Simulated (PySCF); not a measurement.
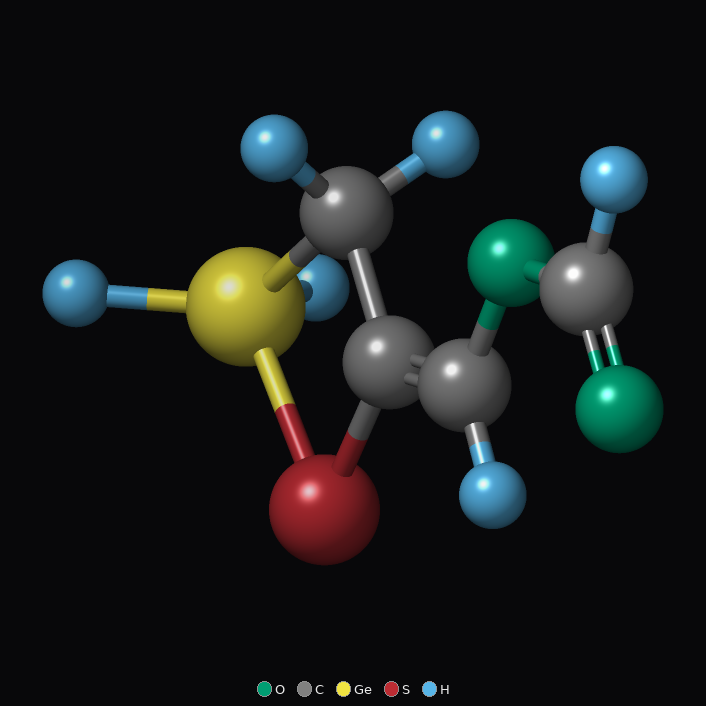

The computed structure is the end point of a GFN2-xTB optimisation. No frequency run is at hand to confirm it as a minimum. Level of theory: CAM-B3LYP/def2-SVPD, gas phase (PySCF 2.14.0). Excitations: vertical, linear response.

Predict the main results.

The species is C4H6GeO2S (`O=CO/C=C1\[CH2][GeH2][S]1`).
- dipole moment: 4.18 D
- HOMO energy (Kohn–Sham orbital): −7.53 eV
- LUMO energy (Kohn–Sham orbital): 0.09 eV
- HOMO–LUMO gap: 7.62 eV
- mean static polarisability: 107.9 bohr³
- lowest vertical singlet excitation: 4.55 eV
- its oscillator strength: 0.003
- brightest of the 8 lowest singlets: 5.34 eV
- its oscillator strength: 0.44

The geometry is semi-empirical. Around Ge such bond lengths and angles can be off by a tenth of an ångström or more and by several degrees, and values that hang on the shape move with them.

A run of the TDDFT CAM-B3LYP/def2-SVPD calculation behind this (14 atoms in its input) needed 79 s of wall time on one thread of Intel Xeon, with a peak memory of 1.2 GiB. The host was shared with other jobs, which can slow a run.
